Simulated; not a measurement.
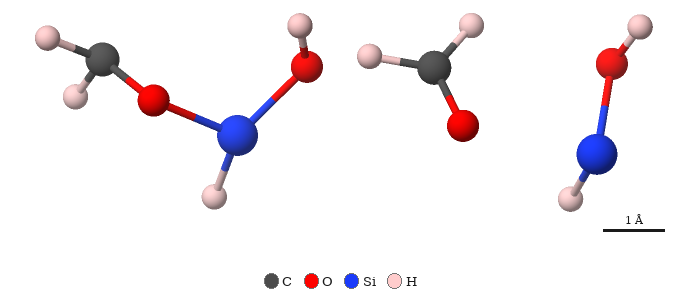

Two geometries of CH4O2Si, drawn at one scale. One is the start of a relaxation, the other its converged end. Style: ball-and-stick. Shown at a tilt.

Method: RHF/6-31G* in the program. Set-up: no spin polarisation; force threshold 0.02 eV/Å; at most 50 steps.

**Which geometry has the lower energy?**

The right one is the relaxed one. The run was meant to prepare an end point of a later path (hydrogen shift) calculation, from a guessed geometry; whether the relaxed structure still is that end point isn't judged here. Over 26 accepted moves (30 points after the start) the energy falls by 4.316 eV. The largest force component goes from 4.8 to 0.0064 eV/Å. The line search rejected the trial steps at points 12, 17, 21, 27 of the run, counted from 0. The largest move after the best rigid fit is that of an H atom, 1.57 Å. Largest moves by element: H 1.57 Å, O 0.69 Å, Si 0.63 Å, C 0.28 Å. Near-neighbour distances that change, for instance: O–Si 1.646 → 2.268 Å, C–Si 2.564 → 3.069 Å, C–O 1.354 → 1.195 Å, O–Si 1.616 → 1.687 Å. Bonds break: O–Si (1.65 → 2.27 Å). Bond angles that change, for instance: O–Si–H 136.0° → 96.7°, H–C–H 103.8° → 118.5°, O–C–H 109.9° → 120.2°. Among other motions, groups turn about O–Si by about 25°. The run took 28 s on 1 thread of Intel(R) Xeon(R) Platinum 8488C (Sapphire Rapids), on a shared host, peak memory 0.14 GiB.
